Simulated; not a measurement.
Run report: AlH4O2F, molecular dynamics (part 1 of 3)

System: AlH4O2F.
Method: RKS PBE/cc-pVDZ.

It belongs to a series of runs on one base structure; here: dynamics from the highest image of the converged band. Figures and captions count atoms from 1; the log counts them from 0 in places.

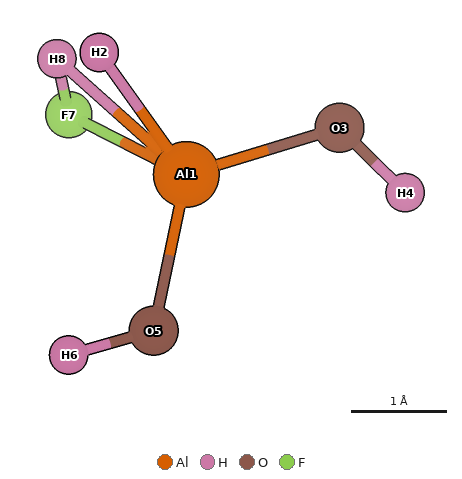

*The input geometry (ball-and-stick view, seen at a tilt; atoms are numbered from 1 in the order of the input). Sticks mark near contacts.*

The input:
```yaml
crystal:
  periodic: [false, false, false]
  atoms:
    - { symbol: Al, position_ang: [0.0631, -0.062767, 0.083688] }
    - { symbol: H, position_ang: [-0.010972, -0.097473, 1.76973] }
    - { symbol: O, position_ang: [1.674697, -0.338716, -0.50447] }
    - { symbol: H, position_ang: [1.789175, -0.632757, -1.425237] }
    - { symbol: O, position_ang: [-1.32437, -0.463315, -0.888196] }
    - { symbol: H, position_ang: [-2.222656, -0.350251, -0.533551] }
    - { symbol: F, position_ang: [-0.026552, 1.85392, 0.742957] }
    - { symbol: H, position_ang: [-0.015222, 1.190957, 1.550678] }
basis:
  gaussian: { orbitals: cc-pVDZ }
hamiltonian:
  xc: pbe
md:
  timestep: 0.5
  n_steps: 200
  ensemble: nve
  temperature: 100.0
  initial_velocities: maxwell_boltzmann
  seed: 2145
```

Machine: 1 thread of Arm Neoverse V1, 24 GiB of memory available, shared host.

Launched with:
```bash
dft run input.yaml --threads 1 --pin off --max-ram 2048MiB --backend cpu --events-out ev --progress --plain --runs-dir out
```

Output:
```
Engine: dft, aarch64-unknown-linux-gnu
Functional definition: PBE
  parameter kappa = 0.804
  parameter beta = 0.06672455060314922
  exchange = pbe_x(kappa = kappa, mu = beta*pi^2/3)
  correlation = pbe_c(beta = beta)
891 factors; their error is unknown
mean field evaluation 1: about -13453.1477 eV, gradient 8.3e1 eV
mean field evaluation 2: about -13386.0474 eV, gradient 1.9e2 eV
mean field evaluation 4: about -13464.7760 eV, gradient 1.7e1 eV
mean field evaluation 8: about -13465.2086 eV, gradient 4.5e-2 eV
mean field evaluation 16: about -13465.1551 eV, gradient 6.0e-5 eV
mean field -13465.15506795 eV, -494.8353217371 hartree, gradient 6.0e-5 eV, S^2 0.000000; 0 other end points of the search recorded, 0 dependent functions left out
the calculation of the forces begins
reference -13465.15511214 eV, -494.8353233613 hartree; 21, 21 occupied and 59, 59 virtual orbitals, 891 factors
md step     0: t =     0.00 fs  T =   100.0 K  F+E_penalty+E_count = -13465.15506795 eV  E_kin = 0.077556 eV  conserved = -13465.07751195 eV  (25 SCF iters)
these checks for a lower state are left out or cut short: starts, cluster_reference, orbital_swaps, neighbouring_geometries, increment
891 factors; their error is unknown
mean field -13465.15383358 eV, -494.8352763749 hartree, gradient 1.3e-5 eV, S^2 0.000000; 0 other end points of the search recorded, 0 dependent functions left out
the calculation of the forces begins
reference -13465.15387777 eV, -494.8352779990 hartree; 21, 21 occupied and 59, 59 virtual orbitals, 891 factors
md step     1: t =     0.50 fs  T =    98.4 K  F+E_penalty+E_count = -13465.15383358 eV  E_kin = 0.076345 eV  conserved = -13465.07748890 eV  (31 SCF iters)
[... from here on the SCF iterations and repeated set-up lines of each step are left out, up to the last step ...]
md step     2: t =     1.00 fs  T =    94.3 K  F+E_penalty+E_count = -13465.15054943 eV  E_kin = 0.073125 eV  conserved = -13465.07742465 eV  (31 SCF iters)
md step     3: t =     1.50 fs  T =    88.8 K  F+E_penalty+E_count = -13465.14622200 eV  E_kin = 0.068878 eV  conserved = -13465.07734427 eV  (31 SCF iters)
md step     4: t =     2.00 fs  T =    83.6 K  F+E_penalty+E_count = -13465.14210474 eV  E_kin = 0.064825 eV  conserved = -13465.07728000 eV  (31 SCF iters)
md step     5: t =     2.50 fs  T =    79.9 K  F+E_penalty+E_count = -13465.13920068 eV  E_kin = 0.061945 eV  conserved = -13465.07725546 eV  (30 SCF iters)
md step     6: t =     3.00 fs  T =    78.2 K  F+E_penalty+E_count = -13465.13790044 eV  E_kin = 0.060627 eV  conserved = -13465.07727375 eV  (31 SCF iters)
md step     7: t =     3.50 fs  T =    78.2 K  F+E_penalty+E_count = -13465.13793229 eV  E_kin = 0.060614 eV  conserved = -13465.07731786 eV  (30 SCF iters)
md step     8: t =     4.00 fs  T =    79.0 K  F+E_penalty+E_count = -13465.13862010 eV  E_kin = 0.061258 eV  conserved = -13465.07736201 eV  (30 SCF iters)
md step     9: t =     4.50 fs  T =    79.8 K  F+E_penalty+E_count = -13465.13927761 eV  E_kin = 0.061892 eV  conserved = -13465.07738598 eV  (30 SCF iters)
md step    10: t =     5.00 fs  T =    80.1 K  F+E_penalty+E_count = -13465.13952141 eV  E_kin = 0.062138 eV  conserved = -13465.07738372 eV  (30 SCF iters)
md step    11: t =     5.50 fs  T =    79.9 K  F+E_penalty+E_count = -13465.13936780 eV  E_kin = 0.062005 eV  conserved = -13465.07736328 eV  (30 SCF iters)
md step    12: t =     6.00 fs  T =    79.6 K  F+E_penalty+E_count = -13465.13911094 eV  E_kin = 0.061771 eV  conserved = -13465.07734026 eV  (30 SCF iters)
md step    13: t =     6.50 fs  T =    79.6 K  F+E_penalty+E_count = -13465.13908065 eV  E_kin = 0.061751 eV  conserved = -13465.07732961 eV  (30 SCF iters)
md step    14: t =     7.00 fs  T =    80.0 K  F+E_penalty+E_count = -13465.13941021 eV  E_kin = 0.062071 eV  conserved = -13465.07733879 eV  (30 SCF iters)
md step    15: t =     7.50 fs  T =    80.7 K  F+E_penalty+E_count = -13465.13992240 eV  E_kin = 0.062558 eV  conserved = -13465.07736442 eV  (30 SCF iters)
md step    16: t =     8.00 fs  T =    81.0 K  F+E_penalty+E_count = -13465.14018645 eV  E_kin = 0.062793 eV  conserved = -13465.07739321 eV  (26 SCF iters)
md step    17: t =     8.50 fs  T =    80.4 K  F+E_penalty+E_count = -13465.13972971 eV  E_kin = 0.062322 eV  conserved = -13465.07740728 eV  (30 SCF iters)
md step    18: t =     9.00 fs  T =    78.6 K  F+E_penalty+E_count = -13465.13831877 eV  E_kin = 0.060926 eV  conserved = -13465.07739243 eV  (30 SCF iters)
md step    19: t =     9.50 fs  T =    75.9 K  F+E_penalty+E_count = -13465.13617707 eV  E_kin = 0.058830 eV  conserved = -13465.07734691 eV  (30 SCF iters)
md step    20: t =    10.00 fs  T =    73.1 K  F+E_penalty+E_count = -13465.13400612 eV  E_kin = 0.056721 eV  conserved = -13465.07728539 eV  (30 SCF iters)
md step    21: t =    10.50 fs  T =    71.6 K  F+E_penalty+E_count = -13465.13275420 eV  E_kin = 0.055520 eV  conserved = -13465.07723379 eV  (30 SCF iters)
md step    22: t =    11.00 fs  T =    72.2 K  F+E_penalty+E_count = -13465.13321372 eV  E_kin = 0.055997 eV  conserved = -13465.07721656 eV  (30 SCF iters)
md step    23: t =    11.50 fs  T =    75.3 K  F+E_penalty+E_count = -13465.13564768 eV  E_kin = 0.058405 eV  conserved = -13465.07724232 eV  (30 SCF iters)
md step    24: t =    12.00 fs  T =    80.4 K  F+E_penalty+E_count = -13465.13965802 eV  E_kin = 0.062359 eV  conserved = -13465.07729853 eV  (30 SCF iters)
md step    25: t =    12.50 fs  T =    86.4 K  F+E_penalty+E_count = -13465.14437687 eV  E_kin = 0.067018 eV  conserved = -13465.07735873 eV  (30 SCF iters)
md step    26: t =    13.00 fs  T =    92.2 K  F+E_penalty+E_count = -13465.14887114 eV  E_kin = 0.071474 eV  conserved = -13465.07739735 eV  (30 SCF iters)
md step    27: t =    13.50 fs  T =    96.9 K  F+E_penalty+E_count = -13465.15253795 eV  E_kin = 0.075136 eV  conserved = -13465.07740215 eV  (30 SCF iters)
md step    28: t =    14.00 fs  T =   100.5 K  F+E_penalty+E_count = -13465.15529892 eV  E_kin = 0.077921 eV  conserved = -13465.07737786 eV  (30 SCF iters)
md step    29: t =    14.50 fs  T =   103.4 K  F+E_penalty+E_count = -13465.15753266 eV  E_kin = 0.080191 eV  conserved = -13465.07734122 eV  (30 SCF iters)
md step    30: t =    15.00 fs  T =   106.4 K  F+E_penalty+E_count = -13465.15981794 eV  E_kin = 0.082506 eV  conserved = -13465.07731200 eV  (30 SCF iters)
md step    31: t =    15.50 fs  T =   110.0 K  F+E_penalty+E_count = -13465.16262675 eV  E_kin = 0.085323 eV  conserved = -13465.07730344 eV  (30 SCF iters)
md step    32: t =    16.00 fs  T =   114.5 K  F+E_penalty+E_count = -13465.16610693 eV  E_kin = 0.088788 eV  conserved = -13465.07731897 eV  (30 SCF iters)
md step    33: t =    16.50 fs  T =   119.5 K  F+E_penalty+E_count = -13465.17003303 eV  E_kin = 0.092683 eV  conserved = -13465.07734961 eV  (30 SCF iters)
md step    34: t =    17.00 fs  T =   124.5 K  F+E_penalty+E_count = -13465.17394814 eV  E_kin = 0.096570 eV  conserved = -13465.07737776 eV  (26 SCF iters)
md step    35: t =    17.50 fs  T =   129.0 K  F+E_penalty+E_count = -13465.17744027 eV  E_kin = 0.100056 eV  conserved = -13465.07738432 eV  (29 SCF iters)
md step    36: t =    18.00 fs  T =   132.9 K  F+E_penalty+E_count = -13465.18043912 eV  E_kin = 0.103081 eV  conserved = -13465.07735792 eV  (29 SCF iters)
md step    37: t =    18.50 fs  T =   136.8 K  F+E_penalty+E_count = -13465.18338895 eV  E_kin = 0.106087 eV  conserved = -13465.07730242 eV  (29 SCF iters)
md step    38: t =    19.00 fs  T =   141.8 K  F+E_penalty+E_count = -13465.18718425 eV  E_kin = 0.109946 eV  conserved = -13465.07723780 eV  (29 SCF iters)
md step    39: t =    19.50 fs  T =   149.1 K  F+E_penalty+E_count = -13465.19285961 eV  E_kin = 0.115668 eV  conserved = -13465.07719176 eV  (29 SCF iters)
md step    40: t =    20.00 fs  T =   159.9 K  F+E_penalty+E_count = -13465.20116702 eV  E_kin = 0.123982 eV  conserved = -13465.07718454 eV  (28 SCF iters)
md step    41: t =    20.50 fs  T =   174.1 K  F+E_penalty+E_count = -13465.21226608 eV  E_kin = 0.135049 eV  conserved = -13465.07721756 eV  (28 SCF iters)
md step    42: t =    21.00 fs  T =   191.4 K  F+E_penalty+E_count = -13465.22570581 eV  E_kin = 0.148434 eV  conserved = -13465.07727193 eV  (27 SCF iters)
md step    43: t =    21.50 fs  T =   210.7 K  F+E_penalty+E_count = -13465.24071430 eV  E_kin = 0.163395 eV  conserved = -13465.07731921 eV  (27 SCF iters)
md step    44: t =    22.00 fs  T =   231.2 K  F+E_penalty+E_count = -13465.25663377 eV  E_kin = 0.179297 eV  conserved = -13465.07733666 eV  (27 SCF iters)
md step    45: t =    22.50 fs  T =   252.7 K  F+E_penalty+E_count = -13465.27327086 eV  E_kin = 0.195954 eV  conserved = -13465.07731735 eV  (27 SCF iters)
md step    46: t =    23.00 fs  T =   275.6 K  F+E_penalty+E_count = -13465.29100230 eV  E_kin = 0.213731 eV  conserved = -13465.07727161 eV  (27 SCF iters)
md step    47: t =    23.50 fs  T =   300.9 K  F+E_penalty+E_count = -13465.31061042 eV  E_kin = 0.233389 eV  conserved = -13465.07722112 eV  (27 SCF iters)
md step    48: t =    24.00 fs  T =   329.8 K  F+E_penalty+E_count = -13465.33293755 eV  E_kin = 0.255748 eV  conserved = -13465.07718996 eV  (27 SCF iters)
md step    49: t =    24.50 fs  T =   362.7 K  F+E_penalty+E_count = -13465.35850297 eV  E_kin = 0.281307 eV  conserved = -13465.07719596 eV  (27 SCF iters)
md step    50: t =    25.00 fs  T =   399.7 K  F+E_penalty+E_count = -13465.38722617 eV  E_kin = 0.309983 eV  conserved = -13465.07724307 eV  (27 SCF iters)
md step    51: t =    25.50 fs  T =   439.7 K  F+E_penalty+E_count = -13465.41836909 eV  E_kin = 0.341050 eV  conserved = -13465.07731861 eV  (28 SCF iters)
md step    52: t =    26.00 fs  T =   481.4 K  F+E_penalty+E_count = -13465.45074076 eV  E_kin = 0.373344 eV  conserved = -13465.07739693 eV  (28 SCF iters)
md step    53: t =    26.50 fs  T =   523.1 K  F+E_penalty+E_count = -13465.48310746 eV  E_kin = 0.405659 eV  conserved = -13465.07744843 eV  (26 SCF iters)
md step    54: t =    27.00 fs  T =   563.7 K  F+E_penalty+E_count = -13465.51465285 eV  E_kin = 0.437199 eV  conserved = -13465.07745399 eV  (28 SCF iters)
md step    55: t =    27.50 fs  T =   603.3 K  F+E_penalty+E_count = -13465.54527276 eV  E_kin = 0.467857 eV  conserved = -13465.07741577 eV  (27 SCF iters)
md step    56: t =    28.00 fs  T =   642.4 K  F+E_penalty+E_count = -13465.57554283 eV  E_kin = 0.498185 eV  conserved = -13465.07735749 eV  (27 SCF iters)
md step    57: t =    28.50 fs  T =   682.1 K  F+E_penalty+E_count = -13465.60635208 eV  E_kin = 0.529038 eV  conserved = -13465.07731391 eV  (27 SCF iters)
md step    58: t =    29.00 fs  T =   723.4 K  F+E_penalty+E_count = -13465.63837298 eV  E_kin = 0.561060 eV  conserved = -13465.07731309 eV  (27 SCF iters)
md step    59: t =    29.50 fs  T =   766.2 K  F+E_penalty+E_count = -13465.67163449 eV  E_kin = 0.594272 eV  conserved = -13465.07736294 eV  (27 SCF iters)
md step    60: t =    30.00 fs  T =   809.7 K  F+E_penalty+E_count = -13465.70540121 eV  E_kin = 0.627952 eV  conserved = -13465.07744932 eV  (27 SCF iters)
md step    61: t =    30.50 fs  T =   852.1 K  F+E_penalty+E_count = -13465.73839149 eV  E_kin = 0.660847 eV  conserved = -13465.07754442 eV  (27 SCF iters)
md step    62: t =    31.00 fs  T =   891.7 K  F+E_penalty+E_count = -13465.76921329 eV  E_kin = 0.691596 eV  conserved = -13465.07761734 eV  (27 SCF iters)
md step    63: t =    31.50 fs  T =   927.3 K  F+E_penalty+E_count = -13465.79684477 eV  E_kin = 0.719201 eV  conserved = -13465.07764411 eV  (27 SCF iters)
md step    64: t =    32.00 fs  T =   958.5 K  F+E_penalty+E_count = -13465.82100219 eV  E_kin = 0.743387 eV  conserved = -13465.07761522 eV  (27 SCF iters)
md step    65: t =    32.50 fs  T =   986.0 K  F+E_penalty+E_count = -13465.84226124 eV  E_kin = 0.764716 eV  conserved = -13465.07754488 eV  (27 SCF iters)
md step    66: t =    33.00 fs  T =  1011.3 K  F+E_penalty+E_count = -13465.86180529 eV  E_kin = 0.784332 eV  conserved = -13465.07747293 eV  (27 SCF iters)
md step    67: t =    33.50 fs  T =  1035.8 K  F+E_penalty+E_count = -13465.88078960 eV  E_kin = 0.803339 eV  conserved = -13465.07745019 eV  (27 SCF iters)
md step    68: t =    34.00 fs  T =  1060.0 K  F+E_penalty+E_count = -13465.89956929 eV  E_kin = 0.822064 eV  conserved = -13465.07750528 eV  (27 SCF iters)
md step    69: t =    34.50 fs  T =  1082.7 K  F+E_penalty+E_count = -13465.91728104 eV  E_kin = 0.839662 eV  conserved = -13465.07761924 eV  (27 SCF iters)
md step    70: t =    35.00 fs  T =  1101.7 K  F+E_penalty+E_count = -13465.93215536 eV  E_kin = 0.854424 eV  conserved = -13465.07773096 eV  (27 SCF iters)
md step    71: t =    35.50 fs  T =  1114.9 K  F+E_penalty+E_count = -13465.94245141 eV  E_kin = 0.864675 eV  conserved = -13465.07777689 eV  (27 SCF iters)
md step    72: t =    36.00 fs  T =  1121.4 K  F+E_penalty+E_count = -13465.94743178 eV  E_kin = 0.869701 eV  conserved = -13465.07773083 eV  (27 SCF iters)
md step    73: t =    36.50 fs  T =  1122.0 K  F+E_penalty+E_count = -13465.94777753 eV  E_kin = 0.870162 eV  conserved = -13465.07761580 eV  (26 SCF iters)
md step    74: t =    37.00 fs  T =  1118.9 K  F+E_penalty+E_count = -13465.94524099 eV  E_kin = 0.867752 eV  conserved = -13465.07748867 eV  (27 SCF iters)
md step    75: t =    37.50 fs  T =  1114.5 K  F+E_penalty+E_count = -13465.94177810 eV  E_kin = 0.864370 eV  conserved = -13465.07740784 eV  (27 SCF iters)
md step    76: t =    38.00 fs  T =  1110.5 K  F+E_penalty+E_count = -13465.93864539 eV  E_kin = 0.861240 eV  conserved = -13465.07740489 eV  (28 SCF iters)
md step    77: t =    38.50 fs  T =  1106.9 K  F+E_penalty+E_count = -13465.93590731 eV  E_kin = 0.858436 eV  conserved = -13465.07747086 eV  (28 SCF iters)
md step    78: t =    39.00 fs  T =  1102.4 K  F+E_penalty+E_count = -13465.93257472 eV  E_kin = 0.855014 eV  conserved = -13465.07756079 eV  (27 SCF iters)
md step    79: t =    39.50 fs  T =  1095.6 K  F+E_penalty+E_count = -13465.92730432 eV  E_kin = 0.849690 eV  conserved = -13465.07761390 eV  (27 SCF iters)
md step    80: t =    40.00 fs  T =  1085.4 K  F+E_penalty+E_count = -13465.91933917 eV  E_kin = 0.841756 eV  conserved = -13465.07758272 eV  (27 SCF iters)
md step    81: t =    40.50 fs  T =  1072.5 K  F+E_penalty+E_count = -13465.90923060 eV  E_kin = 0.831769 eV  conserved = -13465.07746133 eV  (27 SCF iters)
md step    82: t =    41.00 fs  T =  1059.4 K  F+E_penalty+E_count = -13465.89890606 eV  E_kin = 0.821609 eV  conserved = -13465.07729740 eV  (27 SCF iters)
md step    83: t =    41.50 fs  T =  1049.2 K  F+E_penalty+E_count = -13465.89091865 eV  E_kin = 0.813747 eV  conserved = -13465.07717120 eV  (27 SCF iters)
md step    84: t =    42.00 fs  T =  1044.5 K  F+E_penalty+E_count = -13465.88722171 eV  E_kin = 0.810078 eV  conserved = -13465.07714420 eV  (27 SCF iters)
md step    85: t =    42.50 fs  T =  1045.7 K  F+E_penalty+E_count = -13465.88823845 eV  E_kin = 0.811023 eV  conserved = -13465.07721595 eV  (27 SCF iters)
md step    86: t =    43.00 fs  T =  1051.5 K  F+E_penalty+E_count = -13465.89286503 eV  E_kin = 0.815538 eV  conserved = -13465.07732751 eV  (27 SCF iters)
md step    87: t =    43.50 fs  T =  1059.8 K  F+E_penalty+E_count = -13465.89935680 eV  E_kin = 0.821950 eV  conserved = -13465.07740694 eV  (27 SCF iters)
md step    88: t =    44.00 fs  T =  1068.9 K  F+E_penalty+E_count = -13465.90642988 eV  E_kin = 0.829016 eV  conserved = -13465.07741436 eV  (27 SCF iters)
md step    89: t =    44.50 fs  T =  1078.6 K  F+E_penalty+E_count = -13465.91389803 eV  E_kin = 0.836543 eV  conserved = -13465.07735537 eV  (27 SCF iters)
```

Run time: the PBE/cc-pVDZ dynamics run behind this (8 atoms in its input) needed 6.6 min (wall time) on one thread of Arm Neoverse V1. The machine was shared, so the time is rough. The program was a development build.
